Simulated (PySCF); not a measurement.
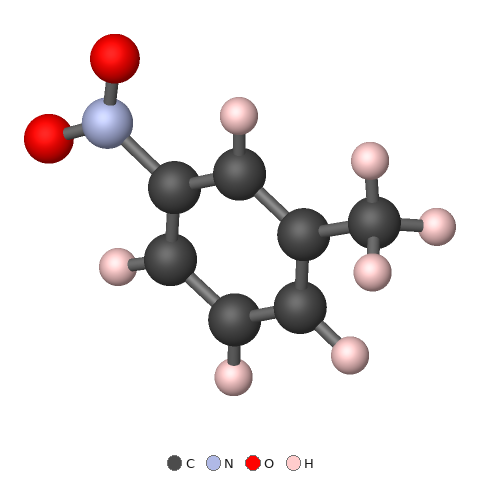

Structure of C₇H₇NO₂ (3-nitrotoluene), SMILES Cc1cccc([N+](=O)[O-])c1.

Simulated rotational absorption lines between 2 and 20 GHz at 10 K: rigid rotor with the equilibrium constants and dipole of one optimised conformer (PBE0-D3(BJ)/def2-SVP, PySCF 2.14.0), commonest isotopes; no centrifugal distortion, hyperfine structure, internal rotation or nuclear-spin weights; lines within 1 MHz of each other are summed. Lines of different type are drawn apart.

> What are the rotational constants, and what kind of rotor is it?

Rotational constants A, B, C = 2.680, 0.9876, 0.7253 GHz; Ray's κ = −0.73, an asymmetric top on the prolate side.

> Which dipole components drive the lines?

|μa|, |μb|, |μc| = 4.68, 0.95, 0.00 D; a-type lines carry 96 % of the intensity in this range.

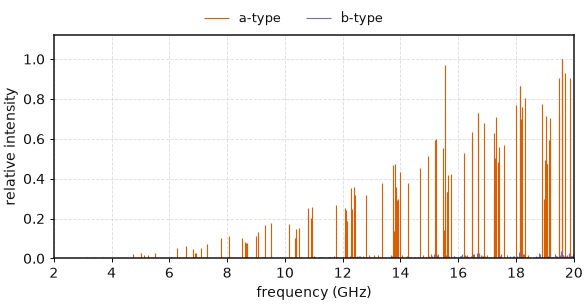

Known limits of this run: coarse grid, loose stop and no frequency check, small forces are noise and the end may be a saddle.

Time and hardware: the PBE0-D3(BJ)/def2-SVP geometry optimisation behind this (17 atoms in its input) took 1.7 min of wall time on one thread of Intel Xeon Platinum 8488C, with a peak memory of 0.73 GiB. The host was shared, so the time is rough.
